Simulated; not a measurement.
## Electronic structure of C₂H₁₀O₂Si₂ (SMILES OCOC[SiH2][SiH3]) in real space

```xyz
16

O     0.2654   -2.9945   -1.1518
C     1.3834   -2.1840   -0.8865
O     1.1013   -0.8062   -0.9264
C     0.2171   -0.3685    0.1119
Si   -0.1237    1.4875   -0.1684
Si   -1.5418    2.3586    1.4975
H    -0.0266   -2.7924   -2.0560
H     1.7301   -2.4884    0.1102
H     2.1829   -2.3288   -1.6242
H     0.6780   -0.5356    1.1000
H    -0.7167   -0.9470    0.0915
H     1.1668    2.2310   -0.1625
H    -0.7550    1.6704   -1.5055
H    -0.9446    2.1931    2.8530
H    -1.7758    3.8121    1.2695
H    -2.8636    1.6702    1.4918
```

All numbers below come from RKS B3LYP/6-31G* in the program.

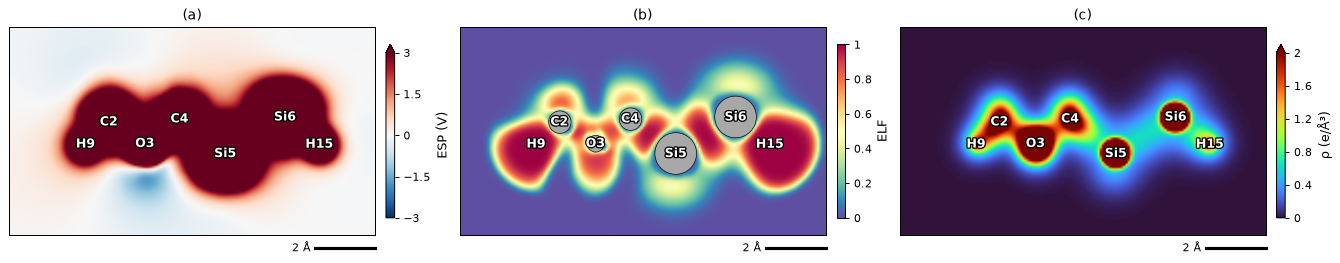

Figure 1. (a) molecular electrostatic potential; (b) electron localisation function; (c) total electron density on the plane of atoms O3, C4 and Si5. Grey discs cover the atomic cores in the ELF map.

Q: Describe what can be read from this map.

A:
- The section cuts through C, O, Si and H sites.
- C–O (1.41 Å): ρ at the midpoint is about 2.1 e/Å³, with its minimum of 1.8 e/Å³ about 0.5 Å from C; the ELF peaks at about 0.95 between the atoms; a shared but strongly polarised pair.
- C–Si (1.91 Å): ρ is about 0.94 e/Å³ halfway; the ELF peaks at about 1 between the atoms, as expected for a covalent bond.
- Si–Si (2.35 Å): the density is about 0.63 e/Å³ at the midpoint; the ELF peaks at about 1 between the atoms; a shared electron pair.
- C–H (1.10 Å): ρ is about 2.1 e/Å³ halfway; the ELF climbs to about 1 towards the hydrogen, as it does in any bond to H; a covalent bond by its length.
- Si–H (1.49 Å): ρ is about 0.76 e/Å³ halfway; the ELF climbs to about 1 towards the hydrogen.
- The ELF also peaks beside O3, away from the bonds: lone-pair regions.
- In this plane, outside the dense part of the molecule, the potential is most negative (−1.7 V) near O3.

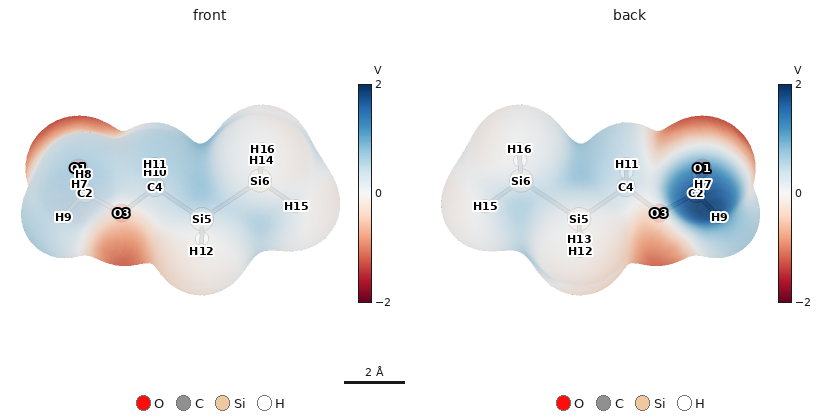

Figure 2. The electrostatic potential painted on the density surface at 0.001 e/bohr³, seen from the front and from behind; the colour scale runs from red (negative) to blue (positive).

Q: Describe the electrostatic potential map.

A: The most negative region (about −1.2 V) lies over O1, the most positive (about +1.8 V) over H7. O1 is a likely acceptor of a hydrogen bond.

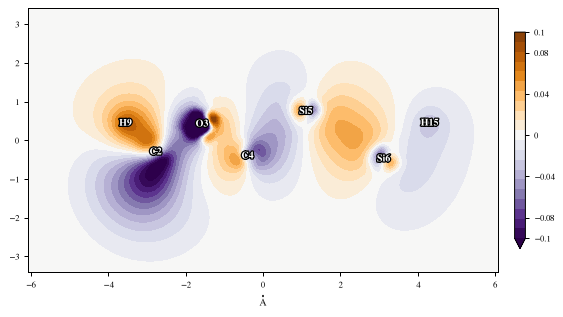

Figure 3. The HOMO on the plane of atoms C4, Si5 and Si6 (values in Å⁻³ᐟ²; the overall sign is arbitrary).

Q: What is the character of this orbital?

A: By Hirshfeld shares it lies mainly on O3 (about 55 %), O1 (about 15 %), C4 (about 10 %) and C2 (about 5 %). Its energy is −7.49 eV.

The B3LYP/6-31G* relaxation behind this (16 atoms in its input) took 50 s on 2 threads of Arm Neoverse V2, with a peak memory of 0.3 GiB. Launch command: `dft run input.yaml --threads 2 --pin off --max-ram 3072MiB --backend cpu --events-out ev --progress --plain --runs-dir out`. The host was shared with other jobs. The program was a development build.
